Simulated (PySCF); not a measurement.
C7H10O

```csv
atom,x (Å),y (Å),z (Å)
C,2.1262,1.5891,0.9173
C,1.8346,0.3950,0.3997
C,0.9299,0.1496,-0.7747
C,-0.1451,-0.8706,-0.4870
C,-0.0978,-2.1203,-0.9665
C,-1.3239,-0.5139,0.3861
C,-1.5186,0.9349,0.7519
O,-2.1005,-1.3636,0.7608
H,1.6976,2.5096,0.5067
H,2.8079,1.6930,1.7652
H,2.2826,-0.5042,0.8402
H,1.5397,-0.2259,-1.6138
H,0.4926,1.1036,-1.1104
H,-0.8876,-2.8299,-0.7066
H,0.7152,-2.4547,-1.6163
H,-2.4182,1.0273,1.3719
H,-1.6306,1.5502,-0.1550
H,-0.6431,1.3194,1.2966
```

Geometry: PBE0-D3(BJ)/def2-SVP.

Method: wB97X-D/def2-SVPD, SCF density, gas phase (PySCF).

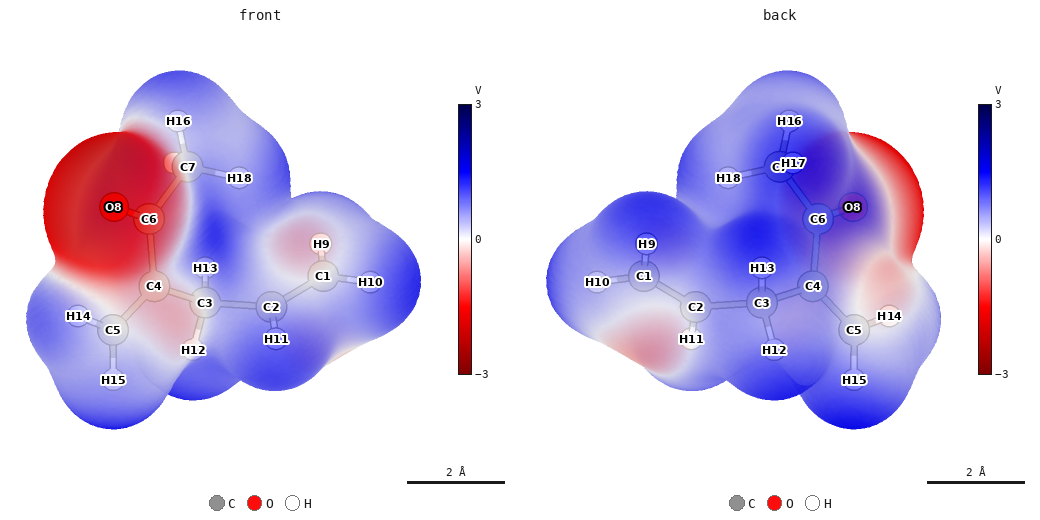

Figure 1. The electrostatic potential painted on the density surface at 0.004 e/bohr³, seen from the front and from behind; red is negative and blue positive.

Which sites attract a positive test charge, and which a negative one?

A positive charge is drawn to the negative regions and a negative charge to the positive ones. The most negative region (about −2.0 V) lies over O8, the most positive (about +1.5 V) over H9, H13, H15 and H17. O8 is a likely acceptor of a hydrogen bond.

What dipole moment does the calculation give?

Its dipole moment is 3.06 D.

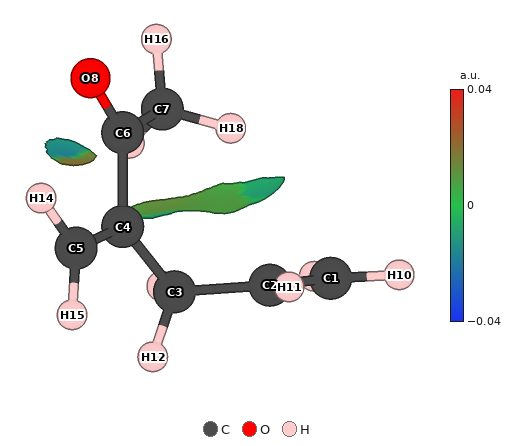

Figure 2. Non-covalent interaction (NCI) plot: the surface where the reduced density gradient is 0.5, for densities under 0.05 a.u., coloured by sign(λ₂)ρ; seen at a tilt.

Which non-covalent interactions does the plot reveal?

Between O8 and C6 on one side and C5 and H14 on the other: a weak contact, attractive (blue-green) on one side and crowded (olive to red) on the other; between H13 and C3 on one side and C7 and H17 on the other: a weak contact, attractive (blue-green) on one side and crowded (olive to red) on the other.

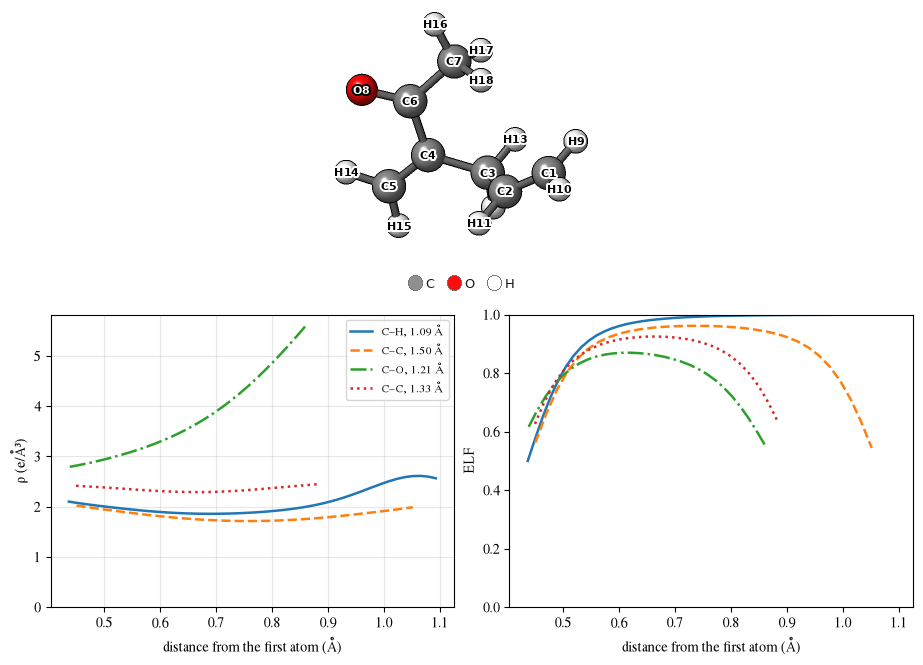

Figure 3. Total electron density and electron localisation function along straight lines between neighbouring atoms. The curves leave out the atomic cores. The structure is drawn too.

Compare the contacts.

C–H (1.09 Å): the density is about 1.9 e/Å³ at the midpoint; the ELF climbs to about 1 towards the hydrogen, as it does in any bond to H; a covalent bond by its length.
C–C (1.50 Å): ρ at the midpoint is about 1.7 e/Å³; the ELF peaks at about 0.95 between the atoms; a shared electron pair.
C–O (1.21 Å): ρ is about 3.3 e/Å³ halfway; the ELF peaks at about 0.85 between the atoms (a multiple bond).
C–C (1.33 Å): ρ at the midpoint is about 2.3 e/Å³; the ELF peaks at about 0.90 between the atoms (a multiple bond).

Run time: the TDDFT wB97X-D/def2-SVPD run behind this (18 atoms in its input) took 2.9 min of wall time on one thread (processor not recorded).
